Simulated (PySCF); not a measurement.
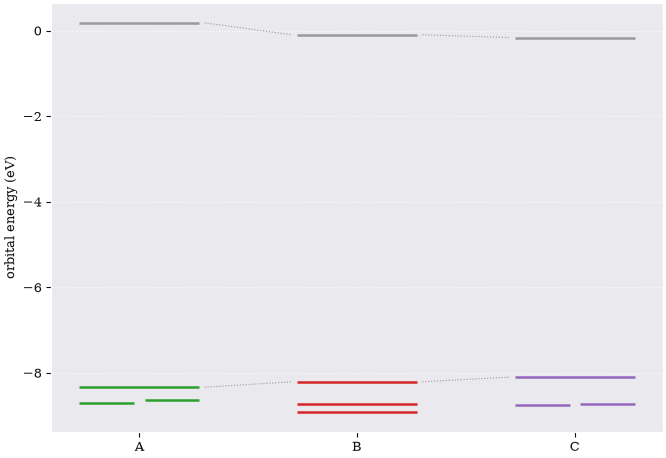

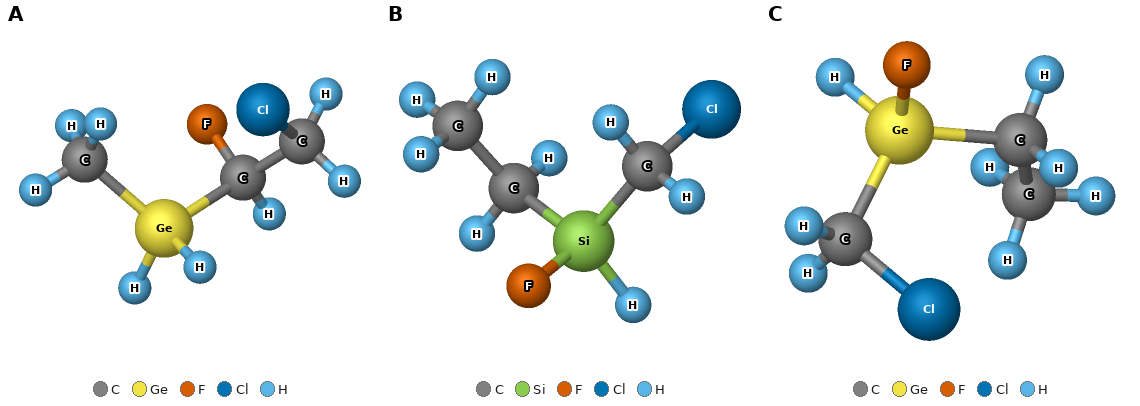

Related molecules: A is C₃H₈ClFGe, SMILES [CH3][GeH2][C@@H](F)CCl, singlet; B is C₃H₈ClFSi, SMILES CC[Si@H](F)CCl; C is C₃H₈ClFGe, SMILES C[CH2][Ge@H]([F])[CH2]Cl, singlet. Frontier orbital energies, PBE0/def2-SVPD with PySCF 2.14.0, at a GFN2-xTB geometry (no frequency check); drawn are at most three filled levels and, in grey, the LUMO with any level within 0.03 eV of it; dotted lines join the HOMOs and the LUMOs.

### What does the change do to the frontier levels?

From A to B the HOMO rises by 0.13 eV and the LUMO falls by 0.28 eV, so the separation goes from 8.52 to 8.11 eV. From A to C the HOMO rises by 0.24 eV and the LUMO falls by 0.34 eV, so the separation goes from 8.52 to 7.94 eV.

Caveats, for all or some of the runs: empty levels above zero depend strongly on the basis; one conformer of a flexible molecule; the tight-binding geometry is rougher than a DFT one and adds to the error.

Timing: 3 timed runs behind this (TDDFT PBE0/def2-SVPD; inputs of 14 atoms) needed 51 to 72 s of wall time each, on one thread of Arm Neoverse N1. The hosts were shared with other jobs.
